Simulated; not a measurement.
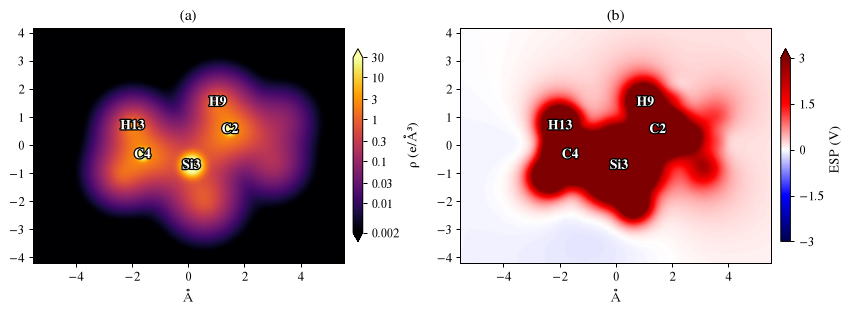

Figure. C$_{3}$H$_{8}$OSi (SMILES CC[SiH]1CO1). (a) total electron density; (b) electrostatic potential on the plane of atoms Si3, C4 and H13.

Geometry: PBE0-D4/def2-TZVP.

Level of theory: RKS PBE0-D4/def2-TZVPP.

```xyz
13

C    -1.5882    0.8505    0.8862
C    -0.0721    0.7183    0.7357
Si    0.4351   -0.8347   -0.1487
C     1.7079   -0.9102   -1.4270
O     0.2812   -0.8724   -1.8047
H    -1.8544    1.7609    1.4282
H    -2.0122    0.0063    1.4363
H    -2.0811    0.8895   -0.0878
H     0.3395    1.5679    0.1823
H     0.4108    0.7240    1.7199
H     0.0077   -2.0684    0.5564
H     2.1943   -1.8418   -1.7100
H     2.2519   -0.0248   -1.7520
```

Q: Interpret the plot.

A: Atoms in the plane: C, Si and H.
C–Si (1.81 Å): the density is about 0.93 e/Å³ at the midpoint.
C–H (1.09 Å): the density is about 2 e/Å³ at the midpoint.
C–Si (1.86 Å): ρ is about 1 e/Å³ halfway.
The potential has no marked negative region in this plane.

Time and hardware: the PBE0-D4/def2-TZVPP single point behind this (13 atoms in its input) needed 3.2 s of wall time on 4 threads of Arm Neoverse V1. Command: `dft run in.yaml --threads 4 --pin off --events-out ev --progress --plain --max-ram 10444MiB`. The host was shared, and the program was a development build.
